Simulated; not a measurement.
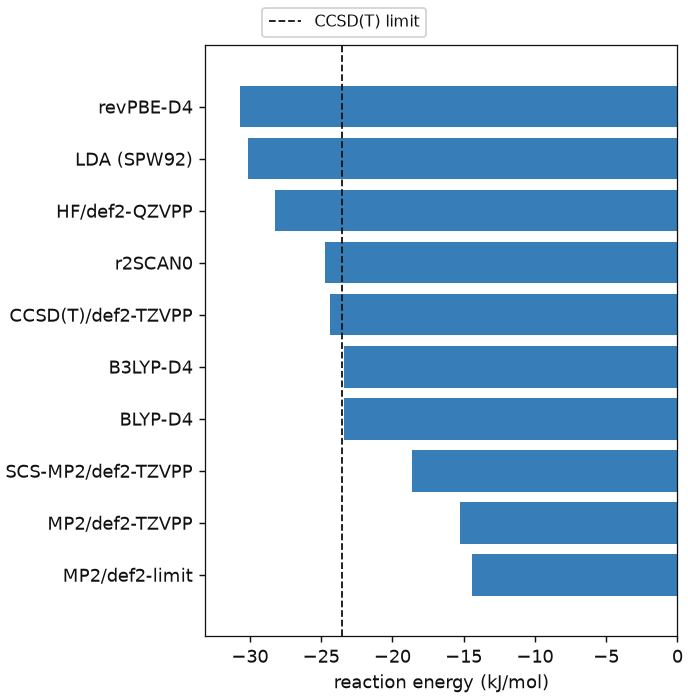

Electronic reaction energy of C₂H₇AlOS (C[CH2][Al]([OH])[SH]) + AlH₂F ([F][AlH2]) → Al₂H₃SOF ([OH][Al]([SH])[AlH][F]) + C₂H₆ (CC) (SMILES in brackets) at several levels (functionals in def2-TZVPP unless a basis is named), isolated molecules at PBE0-D4 triple-zeta geometries, minima by their frequencies, no zero-point or thermal terms. The line is frozen-core CCSD(T) at the basis limit (MP2 extrapolated from triple and quadruple zeta, plus CCSD(T) less MP2 in a smaller set). No dispersion term is added to r2SCAN0. The distance of CCSD(T)/def2-TZVPP, SCS-MP2/def2-TZVPP and MP2/def2-TZVPP to the limit includes basis error.

Question: What do zero-point energy and temperature add?

Answer: Zero-point change 12.4 kJ/mol; at 298.15 K and 1 bar the CCSD(T) limit plus thermal terms gives an enthalpy of reaction of −10.6 and a free energy of −10.2 kJ/mol (harmonic PBE0-D4 modes, ideal gas).

Question: Give the values.

Answer:
```csv
level,kJ/mol,less CCSD(T) limit
revPBE-D4,−30.7,−7.1
LDA (SPW92),−30.1,−6.6
HF/def2-QZVPP,−28.2,−4.7
r2SCAN0,−24.7,−1.2
CCSD(T)/def2-TZVPP,−24.4,−0.8
B3LYP-D4,−23.4,0.1
BLYP-D4,−23.4,0.2
SCS-MP2/def2-TZVPP,−18.7,4.9
MP2/def2-TZVPP,−15.3,8.3
MP2/def2-limit,−14.4,9.1
CCSD(T) limit,−23.5,0.0
```

Caveats: one conformer of each flexible molecule.
